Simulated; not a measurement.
## Molecular dynamics, with input and output: Si$_{2}$H$_{5}$Cl (part 1 of 3)

The run: molecular dynamics of Si$_{2}$H$_{5}$Cl. Method and program: RKS B3LYP-D4/6-31G*.

It belongs to a series of runs on one base structure; here: dynamics from the start. Figures and captions count atoms from 1; the log counts them from 0 in places.

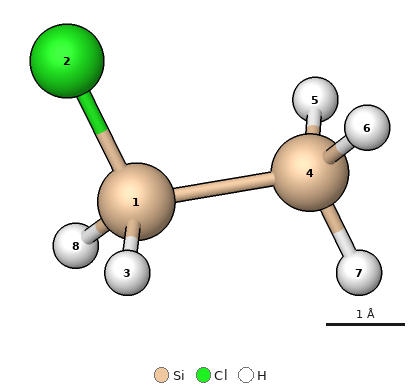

Figure 1. The structure as given in the input (ball-and-stick view, seen at a tilt; atoms are numbered from 1 in the order of the input). Bond lengths as drawn: Cl–Si 2.09 Å, H–Si 1.49 Å and Si–Si 2.34 Å.

Input file
```yaml
crystal:
  periodic: [false, false, false]
  atoms:
    - { symbol: Si, position_ang: [0.059041, -0.023397, 0.02102] }
    - { symbol: Cl, position_ang: [-0.393671, -0.329339, 2.040811] }
    - { symbol: H, position_ang: [1.532906, 0.131714, -0.089274] }
    - { symbol: Si, position_ang: [-1.077918, 1.874277, -0.756243] }
    - { symbol: H, position_ang: [-2.545016, 1.684903, -0.6074] }
    - { symbol: H, position_ang: [-0.654839, 3.071258, 0.0174] }
    - { symbol: H, position_ang: [-0.75895, 2.087727, -2.195751] }
    - { symbol: H, position_ang: [-0.344052, -1.248542, -0.717263] }
basis:
  gaussian: { orbitals: "6-31G*" }
hamiltonian:
  xc: b3lyp
  dispersion: d4
md:
  timestep: 0.25
  n_steps: 166
  ensemble: nvt_nose_hoover
  temperature: 2000.0
  initial_velocities: maxwell_boltzmann
  seed: 621464
  nose_hoover: { tau: 300.0, chain_length: 5 }
```

Machine: 1 thread of Arm Neoverse V1, 24 GiB of memory available, shared host.

Launched with:
```bash
dft run input.yaml --threads 1 --pin off --max-ram 2048MiB --backend cpu --events-out ev --progress --plain --runs-dir out
```

What the program printed
```
Engine: dft, aarch64-unknown-linux-gnu
Functional definition: B3LYP
  parameter a0 = 0.2
  parameter ax = 0.72
  parameter ac = 0.81
  exchange = (1 - a0 - ax)*slater_x + ax*b88_x + a0*exact_x
  correlation = (1 - ac)*vwn_rpa_c + ac*lyp_c
702 factors; integrals over basis functions are off by at most 7.8e-4 eV
mean field evaluation 1: about -28360.0289 eV, gradient 1.2e1 eV
mean field evaluation 2: about -28360.3099 eV, gradient 8.5e0 eV
mean field evaluation 4: about -28360.5018 eV, gradient 4.4e-1 eV
mean field evaluation 8: about -28360.5127 eV, gradient 1.4e-2 eV
mean field -28360.51265626 eV, -1042.2296166716 hartree, gradient 1.3e-5 eV, S^2 0.000000; 0 other end points of the search recorded, 0 dependent functions left out
the calculation of the forces begins
reference -28360.51290876 eV, -1042.2296259509 hartree; 25, 25 occupied and 42, 42 virtual orbitals, 702 factors
md step     0: t =     0.00 fs  T =  2000.0 K  F+E_penalty+E_count = -28360.79953830 eV  E_kin = 1.551120 eV  conserved = -28359.24841831 eV  (23 SCF iters)
these checks for a lower state are left out or cut short: starts, cluster_reference, orbital_swaps, neighbouring_geometries, increment
702 factors; integrals over basis functions are off by at most 7.9e-4 eV
mean field evaluation 16: about -28360.4970 eV, gradient 4.8e-1 eV
mean field -28360.50822198 eV, -1042.2294537148 hartree, gradient 1.1e-5 eV, S^2 0.000000; 0 other end points of the search recorded, 0 dependent functions left out
the calculation of the forces begins
reference -28360.50847461 eV, -1042.2294629988 hartree; 25, 25 occupied and 42, 42 virtual orbitals, 702 factors
md step     1: t =     0.25 fs  T =  1994.5 K  F+E_penalty+E_count = -28360.79529172 eV  E_kin = 1.546889 eV  conserved = -28359.24840312 eV  (21 SCF iters, 3 dispersion substeps)
[... from here on the SCF iterations and repeated set-up lines of each step are left out, up to the last step ...]
md step     2: t =     0.50 fs  T =  1978.4 K  F+E_penalty+E_count = -28360.78277289 eV  E_kin = 1.534404 eV  conserved = -28359.24836884 eV  (21 SCF iters, 3 dispersion substeps)
md step     3: t =     0.75 fs  T =  1952.4 K  F+E_penalty+E_count = -28360.76250740 eV  E_kin = 1.514191 eV  conserved = -28359.24831622 eV  (21 SCF iters, 3 dispersion substeps)
md step     4: t =     1.00 fs  T =  1917.4 K  F+E_penalty+E_count = -28360.73531168 eV  E_kin = 1.487065 eV  conserved = -28359.24824666 eV  (21 SCF iters, 3 dispersion substeps)
md step     5: t =     1.25 fs  T =  1874.9 K  F+E_penalty+E_count = -28360.70226501 eV  E_kin = 1.454102 eV  conserved = -28359.24816316 eV  (21 SCF iters, 3 dispersion substeps)
md step     6: t =     1.50 fs  T =  1826.5 K  F+E_penalty+E_count = -28360.66466488 eV  E_kin = 1.416596 eV  conserved = -28359.24806962 eV  (21 SCF iters, 3 dispersion substeps)
md step     7: t =     1.75 fs  T =  1774.2 K  F+E_penalty+E_count = -28360.62396643 eV  E_kin = 1.375997 eV  conserved = -28359.24797038 eV  (21 SCF iters, 3 dispersion substeps)
md step     8: t =     2.00 fs  T =  1719.8 K  F+E_penalty+E_count = -28360.58170932 eV  E_kin = 1.333839 eV  conserved = -28359.24787177 eV  (21 SCF iters, 3 dispersion substeps)
md step     9: t =     2.25 fs  T =  1665.4 K  F+E_penalty+E_count = -28360.53942824 eV  E_kin = 1.291652 eV  conserved = -28359.24777866 eV  (21 SCF iters, 3 dispersion substeps)
md step    10: t =     2.50 fs  T =  1612.9 K  F+E_penalty+E_count = -28360.49856534 eV  E_kin = 1.250871 eV  conserved = -28359.24769789 eV  (21 SCF iters, 3 dispersion substeps)
md step    11: t =     2.75 fs  T =  1563.7 K  F+E_penalty+E_count = -28360.46037778 eV  E_kin = 1.212749 eV  conserved = -28359.24763389 eV  (21 SCF iters, 3 dispersion substeps)
md step    12: t =     3.00 fs  T =  1519.3 K  F+E_penalty+E_count = -28360.42586380 eV  E_kin = 1.178280 eV  conserved = -28359.24759031 eV  (21 SCF iters, 3 dispersion substeps)
md step    13: t =     3.25 fs  T =  1480.4 K  F+E_penalty+E_count = -28360.39570697 eV  E_kin = 1.148147 eV  conserved = -28359.24756872 eV  (21 SCF iters, 3 dispersion substeps)
md step    14: t =     3.50 fs  T =  1447.6 K  F+E_penalty+E_count = -28360.37024972 eV  E_kin = 1.122692 eV  conserved = -28359.24756896 eV  (21 SCF iters, 3 dispersion substeps)
md step    15: t =     3.75 fs  T =  1420.8 K  F+E_penalty+E_count = -28360.34949609 eV  E_kin = 1.101922 eV  conserved = -28359.24758851 eV  (21 SCF iters, 3 dispersion substeps)
md step    16: t =     4.00 fs  T =  1399.7 K  F+E_penalty+E_count = -28360.33314557 eV  E_kin = 1.085539 eV  conserved = -28359.24762399 eV  (21 SCF iters, 3 dispersion substeps)
md step    17: t =     4.25 fs  T =  1383.5 K  F+E_penalty+E_count = -28360.32064760 eV  E_kin = 1.072999 eV  conserved = -28359.24767020 eV  (21 SCF iters, 3 dispersion substeps)
md step    18: t =     4.50 fs  T =  1371.4 K  F+E_penalty+E_count = -28360.31127460 eV  E_kin = 1.063577 eV  conserved = -28359.24772286 eV  (20 SCF iters, 3 dispersion substeps)
md step    19: t =     4.75 fs  T =  1362.2 K  F+E_penalty+E_count = -28360.30419601 eV  E_kin = 1.056449 eV  conserved = -28359.24777691 eV  (21 SCF iters, 3 dispersion substeps)
md step    20: t =     5.00 fs  T =  1354.8 K  F+E_penalty+E_count = -28360.29855215 eV  E_kin = 1.050758 eV  conserved = -28359.24782834 eV  (21 SCF iters, 3 dispersion substeps)
md step    21: t =     5.25 fs  T =  1348.3 K  F+E_penalty+E_count = -28360.29351562 eV  E_kin = 1.045681 eV  conserved = -28359.24787428 eV  (24 SCF iters, 3 dispersion substeps)
md step    22: t =     5.50 fs  T =  1341.6 K  F+E_penalty+E_count = -28360.28833750 eV  E_kin = 1.040470 eV  conserved = -28359.24791293 eV  (21 SCF iters, 3 dispersion substeps)
md step    23: t =     5.75 fs  T =  1333.9 K  F+E_penalty+E_count = -28360.28237671 eV  E_kin = 1.034485 eV  conserved = -28359.24794336 eV  (21 SCF iters, 3 dispersion substeps)
md step    24: t =     6.00 fs  T =  1324.5 K  F+E_penalty+E_count = -28360.27511487 eV  E_kin = 1.027207 eV  conserved = -28359.24796648 eV  (21 SCF iters, 3 dispersion substeps)
md step    25: t =     6.25 fs  T =  1312.9 K  F+E_penalty+E_count = -28360.26615420 eV  E_kin = 1.018238 eV  conserved = -28359.24798220 eV  (21 SCF iters, 3 dispersion substeps)
md step    26: t =     6.50 fs  T =  1298.8 K  F+E_penalty+E_count = -28360.25521155 eV  E_kin = 1.007293 eV  conserved = -28359.24799191 eV  (21 SCF iters, 3 dispersion substeps)
md step    27: t =     6.75 fs  T =  1281.9 K  F+E_penalty+E_count = -28360.24210319 eV  E_kin = 0.994187 eV  conserved = -28359.24799714 eV  (21 SCF iters, 3 dispersion substeps)
md step    28: t =     7.00 fs  T =  1262.1 K  F+E_penalty+E_count = -28360.22672805 eV  E_kin = 0.978819 eV  conserved = -28359.24799834 eV  (21 SCF iters, 3 dispersion substeps)
md step    29: t =     7.25 fs  T =  1239.3 K  F+E_penalty+E_count = -28360.20905524 eV  E_kin = 0.961157 eV  conserved = -28359.24799625 eV  (21 SCF iters, 3 dispersion substeps)
md step    30: t =     7.50 fs  T =  1213.6 K  F+E_penalty+E_count = -28360.18911369 eV  E_kin = 0.941230 eV  conserved = -28359.24799139 eV  (21 SCF iters, 3 dispersion substeps)
md step    31: t =     7.75 fs  T =  1185.1 K  F+E_penalty+E_count = -28360.16698707 eV  E_kin = 0.919120 eV  conserved = -28359.24798331 eV  (21 SCF iters, 3 dispersion substeps)
md step    32: t =     8.00 fs  T =  1154.0 K  F+E_penalty+E_count = -28360.14281714 eV  E_kin = 0.894971 eV  conserved = -28359.24797211 eV  (21 SCF iters, 3 dispersion substeps)
md step    33: t =     8.25 fs  T =  1120.5 K  F+E_penalty+E_count = -28360.11680978 eV  E_kin = 0.868989 eV  conserved = -28359.24795656 eV  (21 SCF iters, 3 dispersion substeps)
md step    34: t =     8.50 fs  T =  1085.0 K  F+E_penalty+E_count = -28360.08924918 eV  E_kin = 0.841460 eV  conserved = -28359.24793535 eV  (21 SCF iters, 3 dispersion substeps)
md step    35: t =     8.75 fs  T =  1048.0 K  F+E_penalty+E_count = -28360.06051368 eV  E_kin = 0.812763 eV  conserved = -28359.24790720 eV  (21 SCF iters, 3 dispersion substeps)
md step    36: t =     9.00 fs  T =  1010.1 K  F+E_penalty+E_count = -28360.03109283 eV  E_kin = 0.783388 eV  conserved = -28359.24787210 eV  (21 SCF iters, 3 dispersion substeps)
md step    37: t =     9.25 fs  T =   972.1 K  F+E_penalty+E_count = -28360.00159701 eV  E_kin = 0.753946 eV  conserved = -28359.24782852 eV  (21 SCF iters, 3 dispersion substeps)
md step    38: t =     9.50 fs  T =   935.0 K  F+E_penalty+E_count = -28359.97276572 eV  E_kin = 0.725177 eV  conserved = -28359.24777709 eV  (20 SCF iters, 3 dispersion substeps)
md step    39: t =     9.75 fs  T =   899.9 K  F+E_penalty+E_count = -28359.94545918 eV  E_kin = 0.697939 eV  conserved = -28359.24771898 eV  (20 SCF iters, 3 dispersion substeps)
md step    40: t =    10.00 fs  T =   868.0 K  F+E_penalty+E_count = -28359.92063699 eV  E_kin = 0.673191 eV  conserved = -28359.24765647 eV  (21 SCF iters, 3 dispersion substeps)
md step    41: t =    10.25 fs  T =   840.6 K  F+E_penalty+E_count = -28359.89931953 eV  E_kin = 0.651947 eV  conserved = -28359.24759329 eV  (21 SCF iters, 3 dispersion substeps)
md step    42: t =    10.50 fs  T =   819.1 K  F+E_penalty+E_count = -28359.88253148 eV  E_kin = 0.635230 eV  conserved = -28359.24753351 eV  (21 SCF iters, 3 dispersion substeps)
md step    43: t =    10.75 fs  T =   804.6 K  F+E_penalty+E_count = -28359.87123346 eV  E_kin = 0.623995 eV  conserved = -28359.24748240 eV  (21 SCF iters, 3 dispersion substeps)
md step    44: t =    11.00 fs  T =   798.2 K  F+E_penalty+E_count = -28359.86624347 eV  E_kin = 0.619055 eV  conserved = -28359.24744480 eV  (23 SCF iters, 3 dispersion substeps)
md step    45: t =    11.25 fs  T =   800.7 K  F+E_penalty+E_count = -28359.86816040 eV  E_kin = 0.621004 eV  conserved = -28359.24742513 eV  (21 SCF iters, 3 dispersion substeps)
md step    46: t =    11.50 fs  T =   812.5 K  F+E_penalty+E_count = -28359.87729670 eV  E_kin = 0.630152 eV  conserved = -28359.24742654 eV  (21 SCF iters, 3 dispersion substeps)
md step    47: t =    11.75 fs  T =   833.6 K  F+E_penalty+E_count = -28359.89363056 eV  E_kin = 0.646476 eV  conserved = -28359.24745045 eV  (21 SCF iters, 3 dispersion substeps)
md step    48: t =    12.00 fs  T =   863.4 K  F+E_penalty+E_count = -28359.91678364 eV  E_kin = 0.669599 eV  conserved = -28359.24749517 eV  (21 SCF iters, 3 dispersion substeps)
md step    49: t =    12.25 fs  T =   901.0 K  F+E_penalty+E_count = -28359.94603465 eV  E_kin = 0.698800 eV  conserved = -28359.24756050 eV  (21 SCF iters, 3 dispersion substeps)
md step    50: t =    12.50 fs  T =   945.2 K  F+E_penalty+E_count = -28359.98035111 eV  E_kin = 0.733053 eV  conserved = -28359.24764127 eV  (21 SCF iters, 3 dispersion substeps)
md step    51: t =    12.75 fs  T =   994.2 K  F+E_penalty+E_count = -28360.01845732 eV  E_kin = 0.771087 eV  conserved = -28359.24773248 eV  (21 SCF iters, 3 dispersion substeps)
md step    52: t =    13.00 fs  T =  1046.3 K  F+E_penalty+E_count = -28360.05891301 eV  E_kin = 0.811467 eV  conserved = -28359.24782831 eV  (21 SCF iters, 3 dispersion substeps)
md step    53: t =    13.25 fs  T =  1099.4 K  F+E_penalty+E_count = -28360.10020151 eV  E_kin = 0.852682 eV  conserved = -28359.24792315 eV  (21 SCF iters, 3 dispersion substeps)
md step    54: t =    13.50 fs  T =  1151.7 K  F+E_penalty+E_count = -28360.14081694 eV  E_kin = 0.893232 eV  conserved = -28359.24801252 eV  (21 SCF iters, 3 dispersion substeps)
md step    55: t =    13.75 fs  T =  1201.3 K  F+E_penalty+E_count = -28360.17934081 eV  E_kin = 0.931702 eV  conserved = -28359.24809176 eV  (21 SCF iters, 3 dispersion substeps)
md step    56: t =    14.00 fs  T =  1246.6 K  F+E_penalty+E_count = -28360.21450928 eV  E_kin = 0.966830 eV  conserved = -28359.24815800 eV  (21 SCF iters, 3 dispersion substeps)
md step    57: t =    14.25 fs  T =  1286.2 K  F+E_penalty+E_count = -28360.24526217 eV  E_kin = 0.997560 eV  conserved = -28359.24820879 eV  (21 SCF iters, 3 dispersion substeps)
md step    58: t =    14.50 fs  T =  1319.1 K  F+E_penalty+E_count = -28360.27078038 eV  E_kin = 1.023073 eV  conserved = -28359.24824348 eV  (21 SCF iters, 3 dispersion substeps)
md step    59: t =    14.75 fs  T =  1344.6 K  F+E_penalty+E_count = -28360.29050654 eV  E_kin = 1.042812 eV  conserved = -28359.24826082 eV  (21 SCF iters, 3 dispersion substeps)
md step    60: t =    15.00 fs  T =  1362.2 K  F+E_penalty+E_count = -28360.30415947 eV  E_kin = 1.056497 eV  conserved = -28359.24826070 eV  (21 SCF iters, 3 dispersion substeps)
md step    61: t =    15.25 fs  T =  1372.1 K  F+E_penalty+E_count = -28360.31173712 eV  E_kin = 1.064124 eV  conserved = -28359.24824332 eV  (21 SCF iters, 3 dispersion substeps)
md step    62: t =    15.50 fs  T =  1374.4 K  F+E_penalty+E_count = -28360.31351316 eV  E_kin = 1.065967 eV  conserved = -28359.24820964 eV  (21 SCF iters, 3 dispersion substeps)
md step    63: t =    15.75 fs  T =  1370.1 K  F+E_penalty+E_count = -28360.31002420 eV  E_kin = 1.062560 eV  conserved = -28359.24816059 eV  (21 SCF iters, 3 dispersion substeps)
md step    64: t =    16.00 fs  T =  1359.9 K  F+E_penalty+E_count = -28360.30204920 eV  E_kin = 1.054681 eV  conserved = -28359.24809798 eV  (21 SCF iters, 3 dispersion substeps)
md step    65: t =    16.25 fs  T =  1345.2 K  F+E_penalty+E_count = -28360.29057714 eV  E_kin = 1.043316 eV  conserved = -28359.24802488 eV  (21 SCF iters, 3 dispersion substeps)
md step    66: t =    16.50 fs  T =  1327.6 K  F+E_penalty+E_count = -28360.27676028 eV  E_kin = 1.029613 eV  conserved = -28359.24794461 eV  (24 SCF iters, 3 dispersion substeps)
md step    67: t =    16.75 fs  T =  1308.5 K  F+E_penalty+E_count = -28360.26185605 eV  E_kin = 1.014825 eV  conserved = -28359.24786211 eV  (21 SCF iters, 3 dispersion substeps)
md step    68: t =    17.00 fs  T =  1289.7 K  F+E_penalty+E_count = -28360.24715389 eV  E_kin = 1.000236 eV  conserved = -28359.24778269 eV  (21 SCF iters, 3 dispersion substeps)
md step    69: t =    17.25 fs  T =  1272.7 K  F+E_penalty+E_count = -28360.23389413 eV  E_kin = 0.987081 eV  conserved = -28359.24771157 eV  (21 SCF iters, 3 dispersion substeps)
md step    70: t =    17.50 fs  T =  1259.0 K  F+E_penalty+E_count = -28360.22318532 eV  E_kin = 0.976463 eV  conserved = -28359.24765456 eV  (21 SCF iters, 3 dispersion substeps)
md step    71: t =    17.75 fs  T =  1249.8 K  F+E_penalty+E_count = -28360.21592342 eV  E_kin = 0.969275 eV  conserved = -28359.24761474 eV  (21 SCF iters, 3 dispersion substeps)
md step    72: t =    18.00 fs  T =  1245.7 K  F+E_penalty+E_count = -28360.21273118 eV  E_kin = 0.966137 eV  conserved = -28359.24759527 eV  (21 SCF iters, 3 dispersion substeps)
md step    73: t =    18.25 fs  T =  1247.3 K  F+E_penalty+E_count = -28360.21391503 eV  E_kin = 0.967354 eV  conserved = -28359.24759699 eV  (21 SCF iters, 3 dispersion substeps)
md step    74: t =    18.50 fs  T =  1254.5 K  F+E_penalty+E_count = -28360.21945221 eV  E_kin = 0.972905 eV  conserved = -28359.24761868 eV  (21 SCF iters, 3 dispersion substeps)
md step    75: t =    18.75 fs  T =  1266.8 K  F+E_penalty+E_count = -28360.22900776 eV  E_kin = 0.982458 eV  conserved = -28359.24765771 eV  (21 SCF iters, 3 dispersion substeps)
md step    76: t =    19.00 fs  T =  1283.5 K  F+E_penalty+E_count = -28360.24197770 eV  E_kin = 0.995413 eV  conserved = -28359.24771004 eV  (21 SCF iters, 3 dispersion substeps)
md step    77: t =    19.25 fs  T =  1303.5 K  F+E_penalty+E_count = -28360.25755200 eV  E_kin = 1.010965 eV  conserved = -28359.24776975 eV  (21 SCF iters, 3 dispersion substeps)
md step    78: t =    19.50 fs  T =  1325.7 K  F+E_penalty+E_count = -28360.27479342 eV  E_kin = 1.028183 eV  conserved = -28359.24783266 eV  (21 SCF iters, 3 dispersion substeps)
md step    79: t =    19.75 fs  T =  1348.8 K  F+E_penalty+E_count = -28360.29271226 eV  E_kin = 1.046081 eV  conserved = -28359.24789385 eV  (21 SCF iters, 3 dispersion substeps)
md step    80: t =    20.00 fs  T =  1371.5 K  F+E_penalty+E_count = -28360.31033934 eV  E_kin = 1.063694 eV  conserved = -28359.24794974 eV  (21 SCF iters, 3 dispersion substeps)
md step    81: t =    20.25 fs  T =  1392.7 K  F+E_penalty+E_count = -28360.32678310 eV  E_kin = 1.080133 eV  conserved = -28359.24799739 eV  (21 SCF iters, 3 dispersion substeps)
md step    82: t =    20.50 fs  T =  1411.4 K  F+E_penalty+E_count = -28360.34127173 eV  E_kin = 1.094628 eV  conserved = -28359.24803534 eV  (21 SCF iters, 3 dispersion substeps)
md step    83: t =    20.75 fs  T =  1426.8 K  F+E_penalty+E_count = -28360.35317799 eV  E_kin = 1.106550 eV  conserved = -28359.24806486 eV  (22 SCF iters, 3 dispersion substeps)
md step    84: t =    21.00 fs  T =  1438.2 K  F+E_penalty+E_count = -28360.36202071 eV  E_kin = 1.115419 eV  conserved = -28359.24808383 eV  (21 SCF iters, 3 dispersion substeps)
md step    85: t =    21.25 fs  T =  1445.3 K  F+E_penalty+E_count = -28360.36746782 eV  E_kin = 1.120902 eV  conserved = -28359.24809505 eV  (21 SCF iters, 3 dispersion substeps)
md step    86: t =    21.50 fs  T =  1447.7 K  F+E_penalty+E_count = -28360.36931479 eV  E_kin = 1.122792 eV  conserved = -28359.24809920 eV  (21 SCF iters, 3 dispersion substeps)
md step    87: t =    21.75 fs  T =  1445.4 K  F+E_penalty+E_count = -28360.36746823 eV  E_kin = 1.120994 eV  conserved = -28359.24809799 eV  (21 SCF iters, 3 dispersion substeps)
md step    88: t =    22.00 fs  T =  1438.3 K  F+E_penalty+E_count = -28360.36192407 eV  E_kin = 1.115502 eV  conserved = -28359.24809294 eV  (21 SCF iters, 3 dispersion substeps)
md step    89: t =    22.25 fs  T =  1426.6 K  F+E_penalty+E_count = -28360.35274778 eV  E_kin = 1.106382 eV  conserved = -28359.24808468 eV  (24 SCF iters, 3 dispersion substeps)
md step    90: t =    22.50 fs  T =  1410.3 K  F+E_penalty+E_count = -28360.34006075 eV  E_kin = 1.093754 eV  conserved = -28359.24807405 eV  (21 SCF iters, 3 dispersion substeps)
```

Time and hardware: the B3LYP-D4/6-31G* dynamics run behind this (8 atoms in its input) took 8.5 min of wall time on one thread of Arm Neoverse V1. The machine was shared, so the time is rough. The program was a development build.
